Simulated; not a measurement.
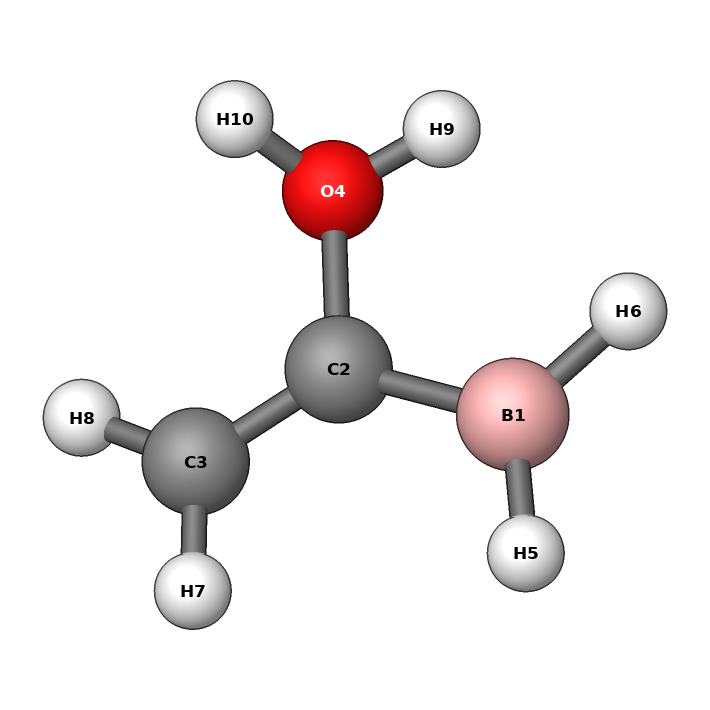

The questions are on Mulliken charges. State: charge +1, singlet. Computed geometry: PBE0-D4/def2-TZVP optimisation. No frequency run is at hand to confirm it as a minimum. Level of theory: RKS PBE0-D4/def2-TZVP.

List the Mulliken charges.

```tsv
atom	value (e)
B1	−0.01
C2	0.07
C3	−0.21
O4	−0.26
H5	0.09
H6	0.06
H7	0.22
H8	0.21
H9	0.42
H10	0.42
```

Mulliken values depend strongly on the basis set and can even reverse the polarity of a bond.

Time and hardware: the PBE0-D4/def2-TZVP run behind this (10 atoms in its input) took 37 s on 2 threads of AMD EPYC 7B13. The host was shared with other jobs. The program was a development build.
